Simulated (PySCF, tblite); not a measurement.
**C₆H₁₅BO: geometry, infrared bands and NMR shifts**

Aim: predict the infrared bands and NMR shifts of C₆H₁₅BO (`CCC[C@H](C)BOC`).

The runs use tblite 0.8.0 and PySCF 2.14.0, with density-fitted response routines of our own; the level of theory stands in each step. All values are computed, except where a source is named. Atoms are numbered from 0 throughout.

### Step 1. The starting structure

23 atoms, charge 0, multiplicity 1; geometry from: force field or distance geometry start.

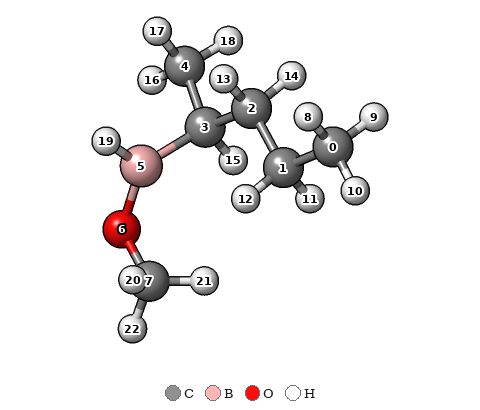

The starting geometry (carbon grey, boron pink, oxygen red, hydrogen white), atoms numbered.

### Step 2. Relaxing the molecule with GFN2-xTB

Job settings and geometry (Å):

```
{"job": {"kind": "relax", "xc": "GFN2-xTB", "basis": "xTB"}, "charge": 0, "multiplicity": 1}
C     -2.272700    -1.901000     0.321900
C     -0.954100    -1.156700     0.418700
C     -1.111100     0.335300     0.143800
C      0.181500     1.147700     0.344800
C     -0.101700     2.642900     0.287300
B      1.298600     0.755500    -0.732400
O      2.667400     0.405800    -0.301100
C      2.755700    -0.990700    -0.156500
H     -2.699700    -1.788000    -0.696800
H     -3.007900    -1.500300     1.070800
H     -2.128300    -2.980600     0.523100
H     -0.543800    -1.307300     1.453900
H     -0.247300    -1.608200    -0.291600
H     -1.483800     0.479000    -0.903500
H     -1.902600     0.746100     0.830000
H      0.582400     0.920800     1.378500
H      0.832600     3.227900     0.459200
H     -0.518000     2.916600    -0.713300
H     -0.832700     2.937100     1.070200
H      1.073400     0.870600    -1.876500
H      2.511600    -1.516000    -1.110800
H      2.096800    -1.358800     0.666400
H      3.799200    -1.250900     0.120800
```

Command:

```sh
$ OMP_NUM_THREADS=1 python probes_run.py task.json out
```

This one command runs all jobs of the session in turn.

Output:

```text
step      E/eV     max force
  0    -701.82761    2.302
  1    -702.04118    1.360
  2    -702.10782    0.583
  3    -702.12763    0.482
  4    -702.14252    0.252
  5    -702.14851    0.242
  6    -702.16294    0.280
  7    -702.17238    0.312
  8    -702.18402    0.279
  9    -702.19464    0.291
 10    -702.20949    0.325
 11    -702.23565    0.483
 12    -702.28822    0.993
 13    -702.34701    1.041
 14    -702.47502    0.929
 15    -702.53273    0.664
 16    -702.60885    0.665
 17    -702.55276    1.082
 18    -702.65149    0.561
 19    -702.67096    0.515
 20    -702.71538    0.425
 21    -702.73918    0.435
 22    -702.76004    0.297
 23    -702.77094    0.185
 24    -702.78024    0.254
 25    -702.78925    0.269
 26    -702.79932    0.292
 27    -702.81069    0.318
 28    -702.82490    0.295
 29    -702.84211    0.275
 30    -702.86282    0.298
 31    -702.88215    0.334
 32    -702.89629    0.288
 33    -702.90571    0.192
 34    -702.91310    0.212
 35    -702.91849    0.182
 36    -702.92227    0.131
 37    -702.92496    0.115
 38    -702.92750    0.107
 39    -702.93044    0.133
 40    -702.93365    0.117
 41    -702.93637    0.106
 42    -702.93839    0.094
 43    -702.94026    0.088
 44    -702.94249    0.119
 45    -702.94454    0.103
 46    -702.94564    0.062
 47    -702.94610    0.050
 48    -702.94651    0.050
 49    -702.94716    0.079
 50    -702.94807    0.087
 51    -702.94907    0.065
 52    -702.95006    0.072
 53    -702.95119    0.079
 54    -702.95270    0.102
 55    -702.95444    0.104
 56    -702.95577    0.062
 57    -702.95654    0.051
 58    -702.95708    0.049
 59    -702.95757    0.056
 60    -702.95797    0.040
 61    -702.95825    0.044
 62    -702.95850    0.043
 63    -702.95882    0.056
 64    -702.95919    0.054
 65    -702.95948    0.037
 66    -702.95973    0.042
 67    -702.96002    0.047
 68    -702.96046    0.062
 69    -702.96103    0.066
 70    -702.96163    0.053
 71    -702.96223    0.056
 72    -702.96286    0.059
 73    -702.96354    0.063
 74    -702.96410    0.053
 75    -702.96449    0.044
 76    -702.96480    0.044
 77    -702.96512    0.046
 78    -702.96545    0.038
 79    -702.96575    0.033
 80    -702.96600    0.034
 81    -702.96626    0.041
 82    -702.96659    0.047
 83    -702.96701    0.044
 84    -702.96749    0.045
 85    -702.96796    0.051
 86    -702.96844    0.046
 87    -702.96890    0.042
 88    -702.96936    0.037
 89    -702.96971    0.038
 90    -702.97002    0.034
 91    -702.97025    0.029
 92    -702.97043    0.027
 93    -702.97061    0.025
 94    -702.97081    0.027
 95    -702.97101    0.029
 96    -702.97121    0.033
 97    -702.97142    0.040
 98    -702.97169    0.037
 99    -702.97201    0.042
100    -702.97231    0.040
101    -702.97255    0.032
102    -702.97276    0.032
103    -702.97293    0.026
104    -702.97312    0.022
105    -702.97325    0.023
106    -702.97334    0.022
107    -702.97343    0.019
108    -702.97349    0.014
109    -702.97353    0.012
110    -702.97357    0.013
111    -702.97360    0.011
112    -702.97363    0.014
113    -702.97366    0.012
114    -702.97368    0.009
```

Step by step: (not every step is listed)

```csv
step,energy from step 0 (eV),largest force (eV/Å)
0,0.0000,2.3017
1,-0.2136,1.3602
2,-0.2802,0.5829
3,-0.3000,0.4821
4,-0.3149,0.2517
5,-0.3209,0.2425
6,-0.3353,0.2797
7,-0.3448,0.3120
8,-0.3564,0.2792
18,-0.8239,0.5605
28,-0.9973,0.2945
38,-1.0999,0.1070
48,-1.1189,0.0495
58,-1.1295,0.0486
68,-1.1328,0.0620
78,-1.1378,0.0384
88,-1.1418,0.0372
98,-1.1441,0.0367
108,-1.1459,0.0140
109,-1.1459,0.0119
110,-1.1460,0.0132
111,-1.1460,0.0114
112,-1.1460,0.0139
113,-1.1460,0.0116
114,-1.1461,0.0085
```

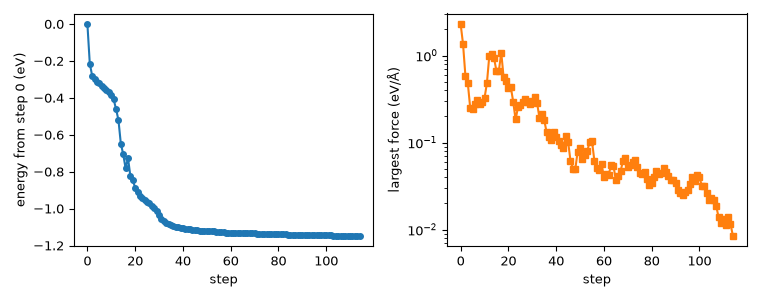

Energy and force, step by step.

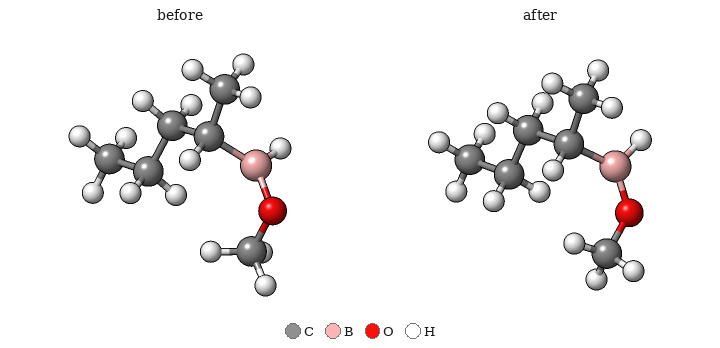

Before and after, at one scale.

Distances of close pairs at the start and the end, largest changes first:

```csv
bond,before (Å),after (Å),change (Å)
B5–O6,1.477,1.325,-0.152
C0–H9,1.123,1.088,-0.035
C3–H15,1.132,1.097,-0.035
C2–H14,1.125,1.094,-0.031
C4–H17,1.118,1.087,-0.030
C1–H11,1.124,1.093,-0.030
C2–H13,1.121,1.092,-0.029
C4–H16,1.116,1.088,-0.028
```

The final coordinates are the input of the step that follows.

### Step 3. Vibrational analysis with GFN2-xTB

Job settings and geometry (Å):

```
{"job": {"kind": "ir", "xc": "GFN2-xTB", "basis": "xTB"}, "charge": 0, "multiplicity": 1}
C     -2.335214    -1.882660     0.201104
C     -0.979334    -1.192441     0.288452
C     -1.113233     0.328108     0.247645
C      0.248468     1.042556     0.294708
C      0.024420     2.558778     0.344837
B      1.133375     0.639002    -0.986399
O      2.184537    -0.167563    -1.013901
C      2.765792    -0.866612     0.057616
H     -2.832250    -1.627899    -0.732385
H     -2.974954    -1.571036     1.024068
H     -2.220705    -2.963463     0.245730
H     -0.483372    -1.489137     1.216507
H     -0.351931    -1.518931    -0.544117
H     -1.632365     0.615748    -0.669354
H     -1.726292     0.657039     1.092281
H      0.730519     0.758218     1.238000
H      0.974884     3.084969     0.401127
H     -0.495779     2.892676    -0.549663
H     -0.573386     2.833368     1.213212
H      0.857937     1.074334    -2.043405
H      2.727161    -1.935294    -0.166570
H      2.255448    -0.680507     1.004151
H      3.811523    -0.562268     0.143180
```

Output:

```text
mode    cm-1     km/mol
  1     -11.3      0.51
  2      38.8      1.44
  3      80.6      0.06
  4      89.9      0.87
  5     149.7      0.99
  6     194.5      1.07
  7     206.9      1.83
  8     228.1      1.00
  9     233.2      0.15
 10     315.6      0.62
 11     358.0      3.33
 12     402.4      3.17
 13     443.5      1.53
 14     517.8      8.08
 15     765.9     67.06
 16     785.0     25.97
 17     830.8      7.44
 18     903.8      7.06
 19     922.2      3.67
 20     943.2     11.14
 21     979.3      7.80
 22    1019.7      2.00
 23    1065.8      6.70
 24    1088.9     28.63
 25    1101.8      2.51
 26    1119.3     26.45
 27    1130.2     12.30
 28    1135.0      0.21
 29    1141.5     20.30
 30    1161.5      9.82
 31    1231.2      0.21
 32    1277.8      8.25
 33    1283.0      1.24
 34    1295.0     46.88
 35    1320.6      7.94
 36    1361.7    142.76
 37    1369.3     54.54
 38    1411.4      7.63
 39    1414.9      1.40
 40    1416.9     68.53
 41    1467.0      3.37
 42    1473.9     13.44
 43    1497.1      0.05
 44    1500.0      0.40
 45    1504.7      2.33
 46    1506.3      2.11
 47    1508.0      1.32
 48    1509.7      3.24
 49    2588.9    153.13
 50    2912.1     55.83
 51    2940.4     33.43
 52    2958.8     47.76
 53    2965.1     24.49
 54    2972.0     42.37
 55    2975.6     43.25
 56    2978.6     24.49
 57    2981.0     61.47
 58    3004.6     57.04
 59    3027.5     54.01
 60    3029.7     57.30
 61    3031.0     55.14
 62    3036.9     30.90
 63    3037.8     45.40
```

The strongest bands and the atoms that carry them (share of the mass-weighted mode):

```csv
cm⁻¹,km/mol,atoms
766,67.1,"H19 51 %, B5 30 %"
1362,142.8,"B5 20 %, O6 11 %"
1417,68.5,"H22 19 %, H20 19 %, H21 18 %, O6 11 %"
2589,153.1,H19 92 %
2912,55.8,H15 91 %
2981,61.5,"H21 44 %, H20 21 %, H22 19 %"
3005,57.0,H18 90 %
3030,57.3,"H9 64 %, H10 16 %"
```

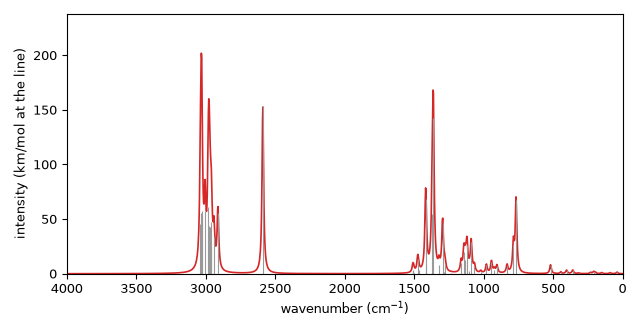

The infrared spectrum from these modes, unscaled. Lines are broadened to a width of 14 cm⁻¹ (Lorentzian).

### Step 4. Nuclear shieldings: PBE0/pcSseg-1

The job, as its differences from that of step 3:

```diff
@@ -1,2 +1,2 @@
-{"job": {"kind": "ir", "xc": "GFN2-xTB", "basis": "xTB"}, "charge": 0, "multiplicity": 1}
+{"job": {"kind": "nmr", "xc": "PBE0", "basis": "pcSseg-1"}, "charge": 0, "multiplicity": 1}
 C     -2.335214    -1.882660     0.201104
```

Method: GIAO PBE0/pcSseg-1 NMR shielding, non-relativistic, gas phase.

Output:

```text
coarse grid: 17992 points
cycle   1  E = -337.1728133775  dE =  6.522e-01  |g| = 6.486e-01  |ddm| = 3.939e+00
cycle   2  E = -337.1046854709  dE =  6.813e-02  |g| = 8.997e-01  |ddm| = 1.223e+00
cycle   3  E = -337.2633444617  dE = -1.587e-01  |g| = 1.233e-01  |ddm| = 7.356e-01
cycle   4  E = -337.2661324138  dE = -2.788e-03  |g| = 3.704e-02  |ddm| = 1.075e-01
cycle   5  E = -337.2664457744  dE = -3.134e-04  |g| = 6.455e-03  |ddm| = 3.590e-02
cycle   6  E = -337.2664546044  dE = -8.830e-06  |g| = 2.356e-03  |ddm| = 7.807e-03
final grid: 170248 points
cycle   7  E = -337.3247067124  dE = -5.399e-05  |g| = 1.347e-02  |ddm| = 3.623e-02
cycle   8  E = -337.3246698780  dE =  3.683e-05  |g| = 1.924e-02  |ddm| = 2.440e-02
cycle   9  E = -337.3247471707  dE = -7.729e-05  |g| = 2.155e-03  |ddm| = 1.419e-02
cycle  10  E = -337.3247481139  dE = -9.432e-07  |g| = 2.152e-04  |ddm| = 1.655e-03
cycle  11  E = -337.3247481222  dE = -8.256e-09  |g| = 8.192e-05  |ddm| = 2.629e-04
cycle  12  E = -337.3247481237  dE = -1.578e-09  |g| = 2.613e-05  |ddm| = 9.001e-05
cycle  13  E = -337.3247481239  dE = -1.522e-10  |g| = 4.373e-06  |ddm| = 2.217e-05
converged SCF energy = -337.3247481239

GIAO shielding tensors (ppm)
atom      isotropic    diamagn.    paramagn.     s11        s22        s33       span
  0 C      169.344     245.279     -75.935    157.325    162.452    188.255     30.929
  1 C      158.042     250.199     -92.157    146.175    155.897    172.053     25.878
  2 C      145.851     251.935    -106.085    120.301    141.563    175.688     55.387
  3 C      161.877     253.122     -91.245    147.177    153.280    185.174     37.997
  4 C      167.913     245.932     -78.019    157.252    159.538    186.950     29.698
  5 B       51.911     196.412    -144.501     10.177     55.473     90.083     79.906
  6 O      149.615     391.341    -241.726    -62.352    143.294    367.903    430.255
  7 C      129.977     247.099    -117.122    102.334    108.299    179.298     76.964
  8 H       30.803      29.472       1.331     26.565     29.084     36.759     10.195
  9 H       30.791      29.103       1.688     26.600     28.980     36.792     10.191
 10 H       30.522      28.142       2.380     25.656     27.875     38.034     12.379
 11 H       30.449      34.259      -3.810     25.755     31.112     34.479      8.725
 12 H       30.755      34.968      -4.214     25.226     31.903     35.135      9.909
 13 H       30.477      35.118      -4.641     26.495     31.310     33.624      7.129
 14 H       30.427      34.717      -4.290     26.069     31.014     34.199      8.130
 15 H       30.409      36.047      -5.638     27.067     29.969     34.192      7.125
 16 H       30.793      29.469       1.325     25.644     28.417     38.319     12.675
 17 H       30.674      30.483       0.190     26.823     28.768     36.431      9.608
 18 H       30.619      30.074       0.545     26.438     28.589     36.829     10.391
 19 H       26.783      32.342      -5.559     24.877     25.855     29.617      4.740
 20 H       27.748      29.814      -2.066     24.789     25.522     32.933      8.144
 21 H       27.382      32.760      -5.378     23.728     28.005     30.413      6.686
 22 H       27.700      27.845      -0.145     23.943     25.585     33.574      9.631
```

Wall time 73 s (1 thread of Arm Neoverse N1, shared host); peak memory 1 GiB.

Shifts follow as δ = σ(reference) − σ, with reference shieldings (ppm) from runs at the same level and on the same kind of geometry: ¹H TMS 31.72, ¹³C TMS 186.9, ¹⁷O H2O 336.1, ¹¹B BF3·OEt2 100.1. The references are single molecules in the gas phase, so shifts against H2O, NH3, PH3, H3PO4 or CFCl3 are not on the usual liquid scales and can be off by tens of ppm. Atoms listed in one row are averaged.

```csv
atoms,environment,σ (ppm),δ (ppm),δ scaled to CDCl3
C7,methyl carbon bonded to O,130.0,56.9,53.7
C2,sp3 CH2,145.9,41.1,38.2
C1,sp3 CH2,158.0,28.9,26.3
C3,sp3 CH bonded to B,161.9,25.0,22.5
C4,methyl carbon,167.9,19.0,16.6
C0,methyl carbon,169.3,17.6,15.2
H19,"hydrogen on a boron bonded to C, O",26.78,4.93,–
"H20, H21, H22",hydrogen on a methyl carbon bonded to O,27.61,4.11,3.98
H15,hydrogen on an sp3 CH bonded to B,30.41,1.31,1.34
H14,hydrogen on an sp3 CH2,30.43,1.29,1.32
H11,hydrogen on an sp3 CH2,30.45,1.27,1.30
H13,hydrogen on an sp3 CH2,30.48,1.24,1.27
"H16, H17, H18",hydrogen on a methyl carbon,30.70,1.02,1.07
"H8, H9, H10",hydrogen on a methyl carbon,30.70,1.01,1.06
H12,hydrogen on an sp3 CH2,30.75,0.96,1.01
B5,"boron bonded to C, O, H",51.9,48.2,–
O6,"oxygen bonded to C, B",149.6,186.5,–
```

The scaled column applies a straight-line fit of computed shieldings to shifts measured in CDCl3 (root-mean-square error 0.16 ppm for H, 1.9 ppm for C).

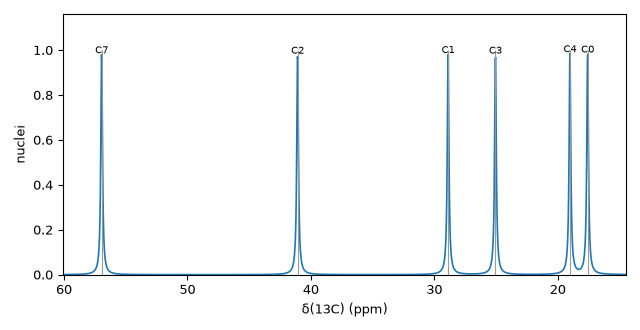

¹³C lines at the computed shifts, without couplings. Lines are broadened to a width of 0.16 ppm (Lorentzian).

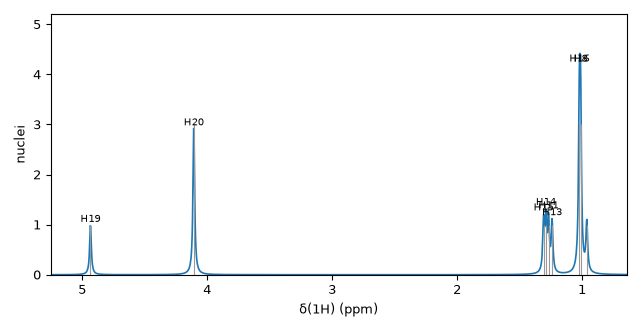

¹H lines at the computed shifts, without couplings. Lines are broadened to a width of 0.02 ppm (Lorentzian).

Charges from the same density, by scheme (e):

```csv
atoms,Mulliken,IAO,Hirshfeld,ESP fit
C0,-0.25,-0.42,-0.12,-0.43
C1,-0.29,-0.24,-0.07,0.22
C2,-0.21,-0.24,-0.06,-0.29
C3,-0.53,-0.26,-0.10,0.23
C4,-0.21,-0.40,-0.12,-0.61
B5,0.44,0.25,0.18,0.43
O6,-0.47,-0.34,-0.15,-0.38
C7,-0.04,-0.20,-0.02,-0.12
```

ESP fit charges:

C0 -0.43; C1 0.22; C2 -0.29; C3 0.23; C4 -0.61; B5 0.43; O6 -0.38; C7 -0.12; H8 0.11; H9 0.11; H10 0.09; H11 -0.02; H12 0.00; H13 0.07; H14 0.08; H15 0.00; H16 0.14; H17 0.14; H18 0.14; H19 -0.18; H20 0.10; H21 0.04; H22 0.12

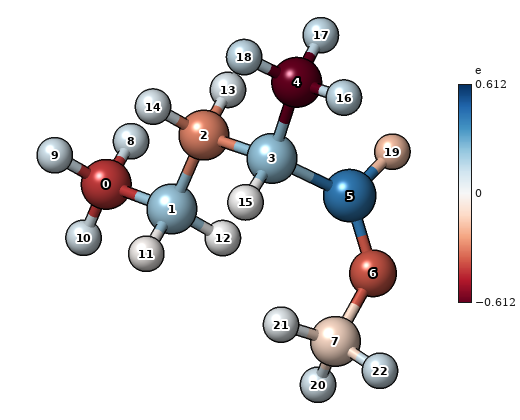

ESP fit charges, as colours on the atoms.

Mayer bond orders: C0–C1 1.07, C1–C2 1.03, C2–C3 1.02, C3–C4 1.06, C3–B5 0.90, B5–O6 1.27, O6–C7 0.89.

### Step 5. What came out

```
                                                              quantity                                                     value
                             strongest single infrared mode (GFN2-xTB)                                     2589 cm⁻¹, 153 km/mol
                                          zero-point energy (GFN2-xTB)                                            127.4 kcal/mol
                                ¹³C shifts against TMS (PBE0/pcSseg-1)                    56.9, 41.1, 28.9, 25.0, 19.0, 17.6 ppm
¹H shifts against TMS (PBE0/pcSseg-1, means over atoms taken as alike)  4.93, 4.11, 1.31, 1.29, 1.27, 1.24, 1.02, 1.01, 0.96 ppm
                           ¹¹B shifts against BF3·OEt2 (PBE0/pcSseg-1)                                                  48.2 ppm
                                ¹⁷O shifts against H2O (PBE0/pcSseg-1)                                                 186.5 ppm
```

**Reading.** Over 114 steps the energy fell by 1.146 eV; of the close pairs, B5–O6 changed most, 1.477 to 1.325 Å. The lowest mode is slightly imaginary (11i cm⁻¹), a soft motion within the noise of the Hessian, so the minimum is not strictly shown. The strongest single mode, at 2589 cm⁻¹, moves mainly H19. Unscaled tight-binding wavenumbers are off by several per cent, some by more. Its intensities can rank the bands wrongly. C7 (methyl carbon bonded to O) lies farthest downfield among carbon, at 56.9 ppm; deshielded by the electronegative neighbour. At PBE0/pcSseg-1: The largest span, 430 ppm, is at O6, where the paramagnetic term is -242 ppm.
